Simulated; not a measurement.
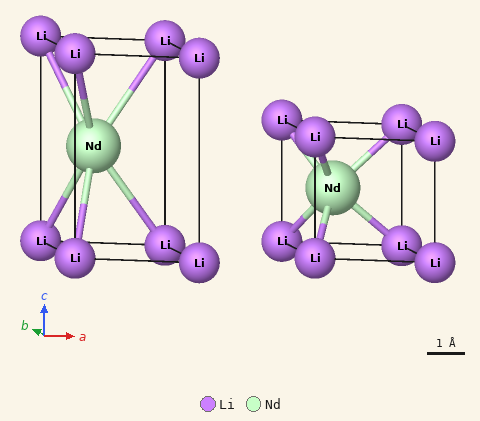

Two geometries of crystalline LiNd (a generated structure, set up in P-6m2) (coarse preliminary run), drawn at one scale. One is the start of a relaxation, the other its converged end. A ball-and-stick model of the cell of the calculation, seen slightly off an axis.

Theory: DFT PBE, scalar-relativistic, plane waves, PAW; 4f electrons in the core of a trivalent norm-conserving potential. Set-up: plane-wave cutoff 660 eV; k-point mesh 6 × 6 × 6; occupations gaussian; smearing width 0.1 eV; no spin polarisation; cell and atoms relaxed; force threshold 0.04 eV/Å; at most 70 steps.

### Which geometry has the lower energy?

The left one is the relaxed one. No atom moves by more than 0.005 Å relative to the cell. The volume changes by +81.3 %, with a = b 3.346 → 3.469 Å (+3.7 %), c 3.313 → 5.588 Å (+68.7 %). Near-neighbour distances that change, for instance: Nd–Nd 3.313 → 5.588 Å, Li–Nd 2.545 → 3.438 Å, Nd–Nd 3.346 → 3.469 Å. Bond angles that change, for instance: Nd–Li–Nd 81.2° → 108.7°, Nd–Li–Nd 82.2° → 60.6°, Nd–Li–Nd 135.4° → 146.1°. The space group stays P-6m2 (No. 187). Over 17 accepted moves (20 points after the start) the energy falls by 1257 meV per atom. All forces vanish by symmetry, so only the cell relaxes. The pressure goes from 37.25 to 0.10 GPa. The line search rejected the trial step at point 10 of the run. At 2 points the geometry stayed and the basis and grid were re-selected for the new cell (energy shift of 85.9 meV per atom at most each time). The run took 62 s on 1 thread of Arm Neoverse V1 (shared host), peak memory 0.35 GiB.
